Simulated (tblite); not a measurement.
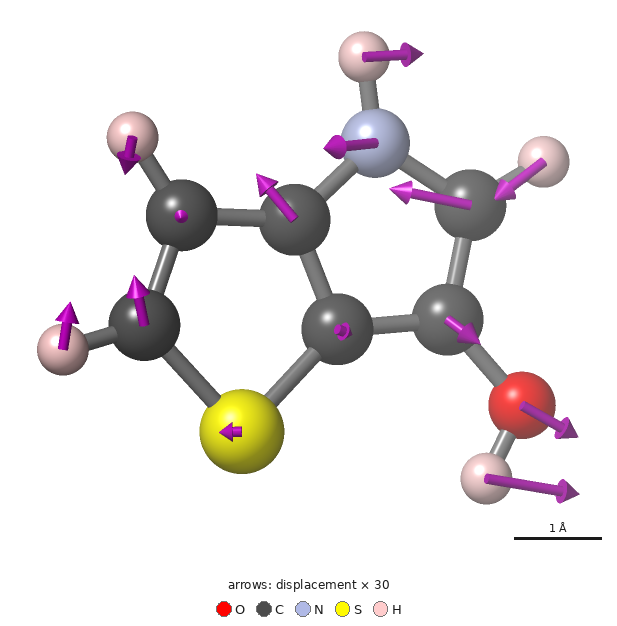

A relaxation of C6H5NOS. The starting structure is drawn; purple arrows show the displacements, 30 times their true length. The two geometries are superimposed by the best rigid fit.

The picture is a ball-and-stick view, seen at a tilt.

Level of theory: GFN2-xTB geometry optimisation, gas phase (tblite). 

> What happened in the run?

The atom that moves furthest after the best rigid fit is an H atom (0.041 Å). By element the largest moves are H 0.041 Å, C 0.033 Å, N 0.029 Å, O 0.027 Å, S 0.009 Å. Among the contacts that change: C–C 1.371 → 1.398 Å, C–N 1.382 → 1.357 Å, C–C 1.374 → 1.357 Å, H–O 0.977 → 0.963 Å. Bond angles that change, for instance: C–N–H 128.1° → 124.9°, C–C–H 131.7° → 128.6°, C–N–H 123.7° → 126.4°. After 21 geometry steps the energy has fallen by 0.079 eV.

Cost: the GFN2-xTB geometry optimisation behind this (14 atoms in its input) took 0.14 s on one thread of Arm Neoverse V1, with a peak memory of 0.18 GiB. The host was shared, so the time is rough.
